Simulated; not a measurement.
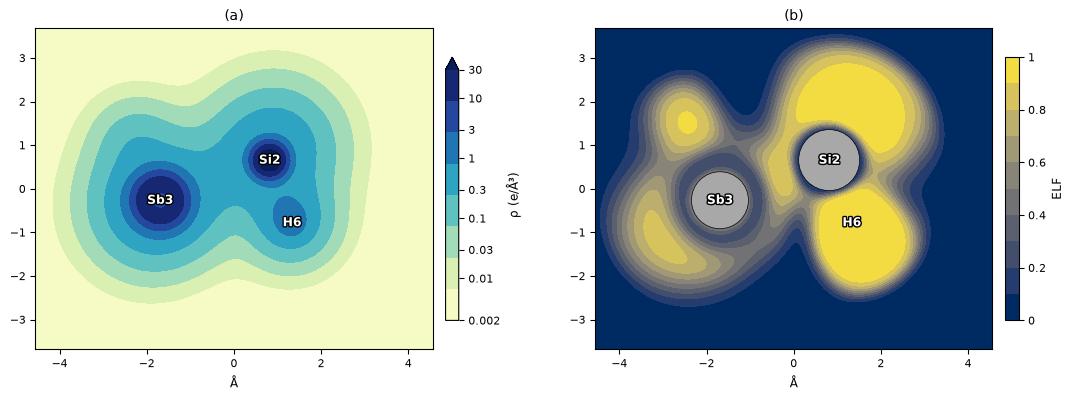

Figure 1: H5OSbSi. (a) electron density; (b) electron localisation function on the plane of atoms Sb3, Si2 and H6. Grey discs cover the atomic cores in the ELF map.

Core potentials replace the inner electrons of Sb.

Computed with RKS r2SCAN/def2-SVP.

```yaml
atoms:
  - { symbol: O, position_ang: [-1.2870, -0.0793, -0.8321] }
  - { symbol: Si, position_ang: [0.0909, 1.2589, -0.0521] }
  - { symbol: Sb, position_ang: [1.4033, -0.7814, 1.0608] }
  - { symbol: H, position_ang: [-0.9975, -0.3553, -1.7170] }
  - { symbol: H, position_ang: [-1.2176, -0.8808, -0.2738] }
  - { symbol: H, position_ang: [-0.8020, 1.3371, 1.1862] }
  - { symbol: H, position_ang: [1.8005, -1.4502, -0.4780] }
  - { symbol: H, position_ang: [-0.0489, -1.7418, 1.0959] }
```

**Interpret the plot.**

- Atoms in the plane: Si, Sb and H.
- Si–Sb (2.67 Å): ρ is about 0.46 e/Å³ halfway; the ELF peaks at about 0.90 between the atoms (a shared electron pair).
- Si–H (1.53 Å): ρ is about 0.71 e/Å³ halfway; the ELF climbs to about 1 towards the hydrogen, as it does in any bond to H.
- The ELF also peaks beside Sb3 and Si2, away from the bonds: lone-pair regions.

The r2SCAN/def2-SVP relaxation behind this (8 atoms in its input) took 49 s of wall time on 2 threads of Arm Neoverse V1, with a peak memory of 0.14 GiB. The command was `dft run input.yaml --threads 2 --pin off --max-ram 3072MiB --backend cpu --events-out ev --progress --plain --runs-dir out`. The host was shared with other jobs. The program was a development build.
